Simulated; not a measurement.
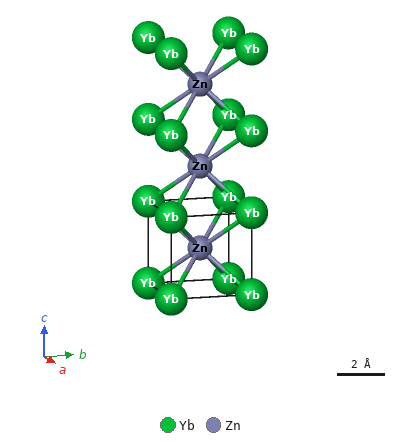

Fig. 1: The structure as given in the input (ball-and-stick view of the cell of the calculation, repeated 1 × 1 × 3, seen slightly off an axis). An atom can appear more than once, as a periodic image. Near neighbours in the periodic cell (some may lie outside the picture): Yb has 8 Zn at 3.11 Å; Zn has 8 Yb at 3.11 Å.

**Single-point calculation of YbZn**

YbZn (2 atoms in the cell), computed with DFT r2SCAN, scalar-relativistic, plane waves, PAW, no spin polarisation.

What the program printed
```
Yb: projections on atomic orbitals take those of the free atom [Kr 4d10] 4f14 5s2 5p6 5d0 6s2, of charge +0.00 (hamiltonian.pseudopotentials.projection_atoms); the dataset's partial waves leave at most 1.5e-4 of an orbital's norm unspanned inside its sphere
Engine: dft, aarch64-unknown-linux-gnu
Pseudopotentials: kind: paw
Pseudopotential: Yb, paw, valence charge 24, recommended cutoff 500 eV (meta_gga), Yb.paw
Pseudopotential: Zn, paw, valence charge 12, recommended cutoff 500 eV (meta_gga), Zn.paw
Functional definition: r2SCAN
  parameter k0 = 0.174
  parameter k1 = 0.065
  parameter a1 = 4.9479
  exchange = r2scan_x(k0 = k0, k1 = k1, a1 = a1)
  correlation = r2scan_c
Crystal: 2 atoms, lattice volume = 46.169 Å³
Basis set: ecut = 500 eV, 1189 PW (Γ), exchange–correlation on 108×108×108 points (64 copies of the dense FFT grid, shifted against one another)
Bands: 22, of which v1, the nominal top of the filled ones, is band 18 counted from 1 (17 counted from 0)
Symmetry: 48 space group operations
Space group: Pm-3m (ITA 221), of the structure as read, at distance tolerance 3.6e-5 Å
k-points: 56 of 1000
Non-local potential: Yb, projectors of the file, l = 0: 3, l = 1: 2, l = 2: 2, l = 3: 3
Non-local potential: Zn, projectors of the file, l = 0: 2, l = 1: 2, l = 2: 3, l = 3: 1
PAW form: soft (Blöchl's): semilocal exchange-correlation on the pseudo side does not see the compensation charge
PAW frozen core: Yb, regenerated for the run's functional (the file was generated under x = pbe(κ = 0.804, μ = 0.2195149727645171), c = pbe(β = 0.06672455060314922))
PAW frozen core: Zn, regenerated for the run's functional (the file was generated under x = pbe(κ = 0.804, μ = 0.2195149727645171), c = pbe(β = 0.06672455060314922))
PAW one-centre angular grid: Yb, 2702 points (default); XC on 160 Gauss nodes
PAW one-centre angular grid: Zn, 590 points (default); XC on 261 of its mesh's 2673 points in the sphere
Initial density: superposition of atomic densities (neutral atoms: chi_scale 0, normalization atom), corrected by the library's trained network
Initial wavefunctions: pseudopotential atomic-orbital guess
Functional: x = r2scan, c = r2scan; τ floored in thin density (d = 2e-4 eV/Å³)
SCF iter   1: F=—  HF=-17132.326725 eV  |F-HF|=—  |Δ(HF+E_count)|=         —  Δρ=3.99e-2  dr2=6.22e-1  dr2_τ=4.88e-3  ethr=1.77e-3  ⟨swp⟩=5.7  Hψ=6210  notcnv=0
preconditioner: auto → Kerker (q_TF=auto, 2.617 Å⁻¹)  [metal: Δε(μ)=0.022 eV  Ē_g=10.262 eV  σ=0.050 eV  W_gap=0.24  n_scr=18 (ndim 8)  ℏωp=31.9 eV  f_vac=0.000  D(μ)=0.96/eV (n_scr^D=6)]
SCF iter   2: F=—  HF=-17133.665449 eV  |F-HF|=—  |Δ(HF+E_count)|=    1.34e0  Δρ=2.41e-1  dr2=2.33e1  dr2_τ=2.01e-2  ethr=1.73e-3  ⟨swp⟩=5.2  Hψ=3621  notcnv=0  defer=64  recentre
SCF iter   3: F=—  HF=-17132.291302 eV  |F-HF|=—  |Δ(HF+E_count)|=    1.37e0  Δρ=2.84e-2  dr2=3.19e-1  dr2_τ=1.14e-3  ethr=1.73e-3  ⟨swp⟩=3.1  Hψ=3503  notcnv=0
SCF iter   4: F=—  HF=-17132.239164 eV  |F-HF|=—  |Δ(HF+E_count)|=   5.21e-2  Δρ=3.02e-3  dr2=3.73e-3  dr2_τ=3.67e-4  ethr=8.85e-4  ⟨swp⟩=2.9  Hψ=2407  notcnv=0  defer=10
SCF iter   5: F=—  HF=-17132.239591 eV  |F-HF|=—  |Δ(HF+E_count)|=   4.27e-4  Δρ=4.64e-3  dr2=9.41e-3  dr2_τ=1.39e-5  ethr=1.04e-5  ⟨swp⟩=2.0  Hψ=2274  notcnv=0  defer=10
SCF iter   6: F=—  HF=-17132.238910 eV  |F-HF|=—  |Δ(HF+E_count)|=   6.82e-4  Δρ=1.74e-3  dr2=1.19e-3  dr2_τ=1.93e-5  ethr=1.04e-5  ⟨swp⟩=2.0  Hψ=1740  notcnv=0  defer=10
SCF iter   7: F=—  HF=-17132.239277 eV  |F-HF|=—  |Δ(HF+E_count)|=   3.67e-4  Δρ=3.58e-3  dr2=5.49e-3  dr2_τ=5.14e-6  ethr=3.31e-6  ⟨swp⟩=2.1  Hψ=2265  notcnv=0  defer=10  recentre
SCF iter   8: F=—  HF=-17132.238832 eV  |F-HF|=—  |Δ(HF+E_count)|=   4.44e-4  Δρ=7.07e-4  dr2=2.66e-4  dr2_τ=3.00e-6  ethr=3.31e-6  ⟨swp⟩=3.0  Hψ=2130  notcnv=0  defer=10
SCF iter   9: F=—  HF=-17132.238834 eV  |F-HF|=—  |Δ(HF+E_count)|=   1.87e-6  Δρ=7.45e-4  dr2=2.64e-4  dr2_τ=3.01e-7  ethr=7.39e-7  ⟨swp⟩=1.0  Hψ=1222  notcnv=0  defer=10
SCF iter  10: F=—  HF=-17132.238813 eV  |F-HF|=—  |Δ(HF+E_count)|=   2.10e-5  Δρ=2.43e-4  dr2=2.63e-5  dr2_τ=1.35e-7  ethr=7.34e-7  ⟨swp⟩=1.0  Hψ=1222  notcnv=0  defer=10
SCF iter  11: F=—  HF=-17132.238816 eV  |F-HF|=—  |Δ(HF+E_count)|=   3.19e-6  Δρ=7.56e-5  dr2=2.06e-6  dr2_τ=2.09e-8  ethr=7.31e-8  ⟨swp⟩=2.4  Hψ=1892  notcnv=0  defer=10
SCF iter  12: F=-17132.238816 eV  HF=-17132.238816 eV  |F-HF|=3.49e-8  |Δ(HF+E_count)|=   3.59e-8  Δρ=1.04e-5  dr2=3.13e-8  dr2_τ=2.82e-9  ethr=2.78e-10  ⟨swp⟩=11.1  Hψ=11613  notcnv=0
SCF 1 converged in 12 iterations: F = -17132.238816 eV  dr2 = 3.13e-8
  greatest PAW one-centre occupation: 0.997 electrons in one spin orbital (limit 2), on the Yb atom at site 0 (counted from 0), in its partial waves of l = 0
```

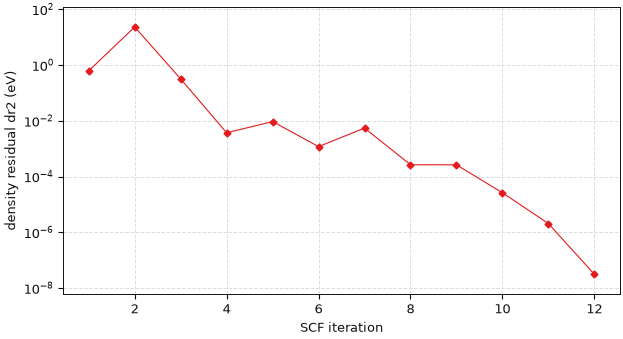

Fig. 2: Convergence of the self-consistent field: density residual dr2 against the SCF iteration. The residual falls unevenly and jumps up by a factor of two or more 3 times on the way down.

```
SCF converged after 12 iterations
Free energy (F): -17132.238816 eV
Harris-Foulkes:  -17132.238816 eV  (|F-HF|=3.49e-8)
Internal energy: -17132.237064 eV  (E = F + TS)
E sigma→0 (E₀):  -17132.237940 eV
Entropy (-TS):   -0.001752 eV (-0.876 meV/atom)
Fermi energy:    11.692663 eV
--- Per-component energies (eV) ---
  E_band       = 76.350353
  E_kinetic    = 487.881672
  E_local      = -7489.318731  (includes V_loc(G=0)·N_el)
  E_nonlocal   = 1151.440844
  E_hartree    = 3235.074333
  E_xc         = -286.314340
  E_vxc        = -285.475292  (∫ρ·V_xc dr)
  E_paw        = -9204.714166  (= ΣΔE_a)
  E_vpaw       = -275.914012  (= ΣTr[D̂ρ^β])
  E_aug_tail   = -0.000044  (compensation charges beyond the density's cutoff)
  E_vtau       = 17.596048  (kinetic-family band-sum trace: ∫τ·v_τ [+ j·A + Jᵃ·Aᵃ] dr)
  E_ewald      = -5026.953220
  E_core_change = 0.666588  (= ΣΔE_core)
  E_smearing   = -0.001752  (= −TS)
  E_closure    = -0.000000  (closes the sum)
  Σ components = -17132.238816   (vs F -17132.238816, Δ=0.00e0)
--- Forces (eV/Å), atoms counted from 1 ---
  atom   1  Yb    -0.00000000     0.00000000    -0.00000000
  atom   2  Zn     0.00000000    -0.00000000     0.00000000
  max |Σ_I F_I| component: 2.29e-29 eV/Å
--- Stress (GPa, compression-positive) ---
       -1.648546      -0.000000       0.000000
        0.000000      -1.648546       0.000000
        0.000000       0.000000      -1.648546
  P = ⅓ Tr σ = -1.6485 GPa (-16.485 kbar)
--- Band table (eV; the first three rows and the last of 56) ---
  k-point 0: bands = ["-41.3742", "-12.9899", "-12.9899", "-12.9899", "4.1507", "4.3084", "4.3084", "4.5126", "4.5126", "4.5126", "11.2815", "11.2815", "11.2815", "11.3101", "11.3305", "11.3305", "11.3305", "12.9518", "12.9518", "16.8034", "16.8034", "16.8034"]
  k-point 1: bands = ["-41.3734", "-13.0158", "-12.9877", "-12.9877", "4.2953", "4.3132", "4.3359", "4.5087", "4.5087", "4.5139", "11.2684", "11.2868", "11.2868", "11.3094", "11.3257", "11.3336", "11.3336", "12.7498", "13.0092", "16.2827", "16.2827", "16.4714"]
  k-point 2: bands = ["-41.3711", "-13.0828", "-12.9818", "-12.9818", "4.3256", "4.3607", "4.4984", "4.4984", "4.5173", "4.7695", "11.2100", "11.3006", "11.3006", "11.3076", "11.3140", "11.3430", "11.3430", "11.9699", "13.1677", "15.5133", "15.5133", "16.4376"]
  k-point 55: bands = ["-41.3477", "-13.1785", "-13.1785", "-13.1785", "4.4036", "4.4036", "4.4036", "4.6344", "4.6344", "10.3212", "10.3212", "10.3212", "10.5239", "11.2946", "11.2946", "11.2946", "11.3902", "11.3902", "11.3902", "12.1329", "17.3556", "17.3556"]
--- Löwdin populations: 2 sites ---
  site symbol       q [e]
     0     Yb     24.8703
     1     Zn     10.8470
  spilling = 0.007853 (of n_electrons = 36.000000)
--- Occupation matrices: 1 shell (Löwdin-built; ε = 2.00e-2, provisional) ---
  Yb0 f_4F: site group Oh (m-3m)
  Yb0 f_4F -      Tr n = 6.8811  λ = 0.969 0.969 0.969 0.991 0.995 0.995 0.995  [3× z(x2-y2) 0.33 (T2u 1.00) T2u(1.00) | 4× z3 0.25 (T1u 0.75) T1u(0.75)]
  Tr n, λ and their labels are of the run-group-symmetrised matrices; stabiliser: 96 of 96 elements of G0×{1,Θ} (closed), max defect 5.4e-15 at τ = 4.2e-3
```

File populations.tsv
```
# site	symbol	l	j	q
# orbitals = lowdin
# n_electrons = 36.000000
# spilling = 0.007853
# projection_atom_Yb: [Kr 4d10] 4f14 5s2 5p6 5d0 6s2
0	Yb	0_5S	-	1.956374
0	Yb	0_6S	-	0.734448
0	Yb	1_5P	-	5.976776
0	Yb	2_5D	-	2.440399
0	Yb	3_4F	-	13.762261
1	Zn	0_4S	-	0.903657
1	Zn	2_3D	-	9.943391
```

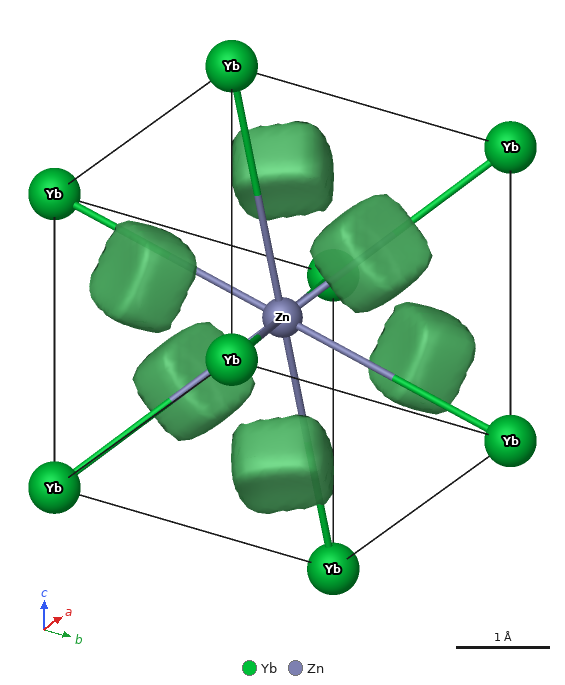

Fig. 3: Isosurface of the electron localisation function at 0.45 (green), seen at an oblique angle. Core shells and regions of very low density are left out. Sticks mark near contacts. The outline is the cell set on symmetry axes. Profiles from the grid: Yb–Zn (3.11 Å): the ELF is about 0.20 at the midpoint (no shared electron pair). The fields are those of the smooth PAW valence density.

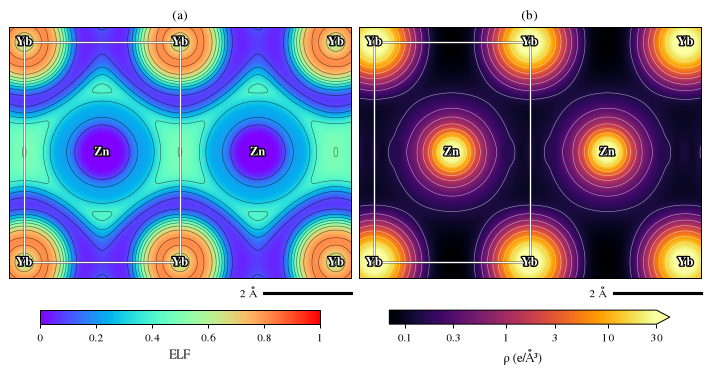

Fig. 4: (a) electron localisation function; (b) valence pseudo-density on the (110) plane of the conventional cell. Yb–Zn (3.11 Å): ρ at the midpoint is about 0.14 e/Å³; the ELF is about 0.20 at the midpoint (no localised pair between them). Away from the nuclei the density in this plane falls to 0.07 e/Å³ at its lowest. The strong features right at Yb lie inside the PAW spheres (semicore, d or f shells) and say nothing about bonding.

This output came from the following input.

Input file
```yaml
crystal:
  lattice:
    - [3.5874403842, 0.0, 0.0]
    - [0.0, 3.5874403842, 0.0]
    - [0.0, 0.0, 3.5874403842]
  atoms:
    - { symbol: Yb, position: [0.0, 0.0, 0.0] }
    - { symbol: Zn, position: [0.5, 0.5, 0.5] }
basis:
  ecutwfc: 500
  ecutrho_ratio: 4
kpoints:
  mp_grid: { grid: [10, 10, 10] }
hamiltonian:
  xc: r2scan
scf:
  occupations: { method: gaussian, width: 0.05 }
output:
  forces: true
  stress: true
  eigenvalues: true
  populations: true
  hubbard: { sites: [{ species: Yb, l: f }] }
  write_density: true
  write_potential: true
  elf: true
  volumetric_format: npy
```

Launched with:
```bash
dft run input.yaml --threads 2 --pin off --max-ram 2662MiB --backend cpu --events-out ev --progress --plain --runs-dir out
```

Key numbers

- outcome: converged
- space group (tolerance 0.01 Å): Pm-3m (221)
- electrons treated: 36
- free energy: −17132.2388 eV
- Fermi energy: 11.693 eV
- gap on the k-point mesh: none (metallic)
- pressure: −1.65 GPa
- largest force (length of the vector): under 0.001 eV/Å
- hardware: 2 threads of Arm Neoverse V1, 24 GiB of memory available, shared host
- wall time: 9.1 s (CPU time 18 s)
- peak memory: 0.46 GiB
